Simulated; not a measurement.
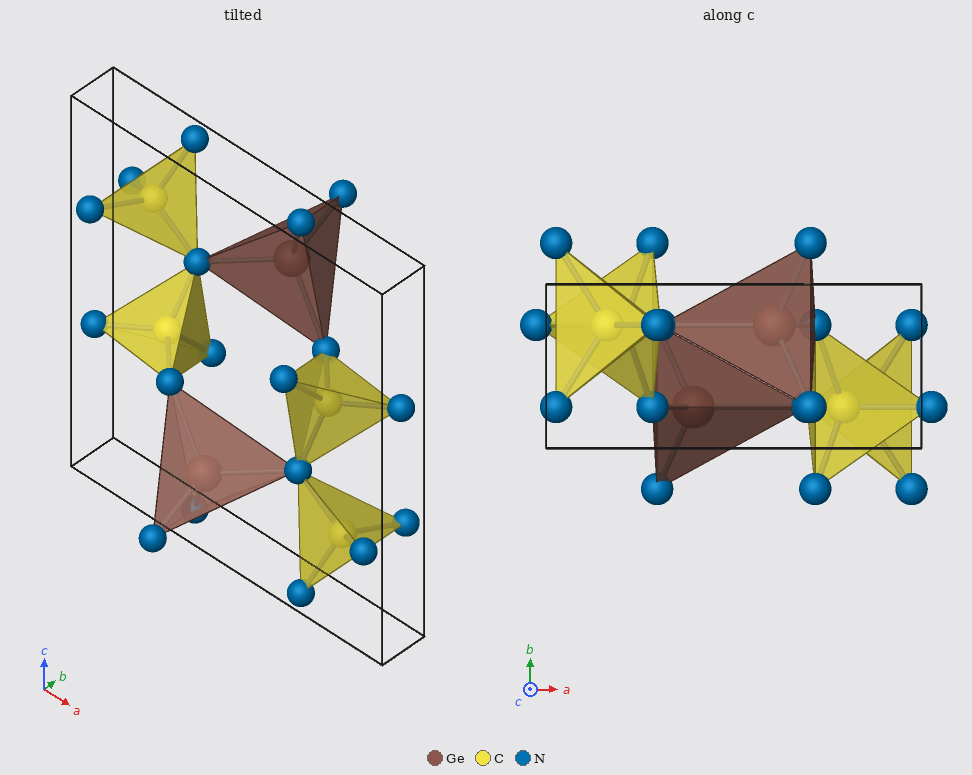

We look at a polyhedral model of the crystal slightly off an axis and along the c axis. The edges of the conventional unit cell are marked. Some atoms of the next cells are drawn as well.

GeC2N4, space group P2_1/m (No. 11), a = 6.930 Å, b = 2.641 Å, c = 7.040 Å, α = 90.00°, β = 119.26°, γ = 90.00°. Its origin is a structure type filled with these elements by a generator (whether the compound takes this form wasn't checked). Earlier steps of the study, as a rule a relaxation of our own, may have changed the cell and positions, so they can lie some per cent off the listed ones. The program was used for an electronic-structure calculation on it.

This one geometry was computed with an electronic-structure code (DFT, plane waves, PAW) at five levels of theory: PBE, PBE0, r2SCAN, PBE with spin-orbit coupling and HSE06. It was relaxed beforehand with r2SCAN.

Q: Which level gives the highest pressure at this volume, and what does that say about its equilibrium volume?

A: Highest: PBE (6.3 GPa) and PBE with spin-orbit coupling (6.2 GPa), which points to the largest equilibrium volume. Lowest, with the smallest volume: PBE0 (-4.0 GPa) and HSE06 (-3.9 GPa). Levels within 0.5 GPa of each other can't be told apart.

Q: How does the band gap change with the level of theory?

A: PBE: a gap of 2.14 eV, indirect; PBE with spin-orbit coupling: a gap of 2.14 eV, indirect; r2SCAN: a gap of 2.54 eV, indirect; HSE06: a gap of 3.66 eV, indirect; PBE0: a gap of 4.42 eV, indirect.

Q: Collect the results in a table.

A:
| level | cutoff (eV) | k-mesh of the run's cell | gap (eV) | pressure (GPa) |
| --- | --- | --- | --- | --- |
| PBE | 420 | 4×10×4 | 2.14 | 6.3 |
| PBE0 | 420 | 4×6×4 | 4.42 | -4.0 |
| r2SCAN | 500 | 4×10×4 | 2.54 | 0.0 |
| PBE with spin-orbit coupling | 420 | 4×10×4 | 2.14 | 6.2 |
| HSE06 | 420 | 4×6×4 | 3.66 | -3.9 |

Gaps are taken on the k-mesh, the band path or extra points of each run.

Time and hardware: 5 timed runs behind this (inputs of 14 atoms) took 3.3 s to 2.1 min of wall time each (median 11 s), on one NVIDIA H100 GPU, with 2 threads of AMD EPYC 7R13 (Zen 3). For example: r2SCAN single point, 3.3 s; PBE band structure, 3.7 s; HSE06 single point, 86 s; PBE0 single point, 2.1 min. The times give a sense of scale, and aren't a controlled comparison. The hosts were shared with other jobs. The program was a development build.
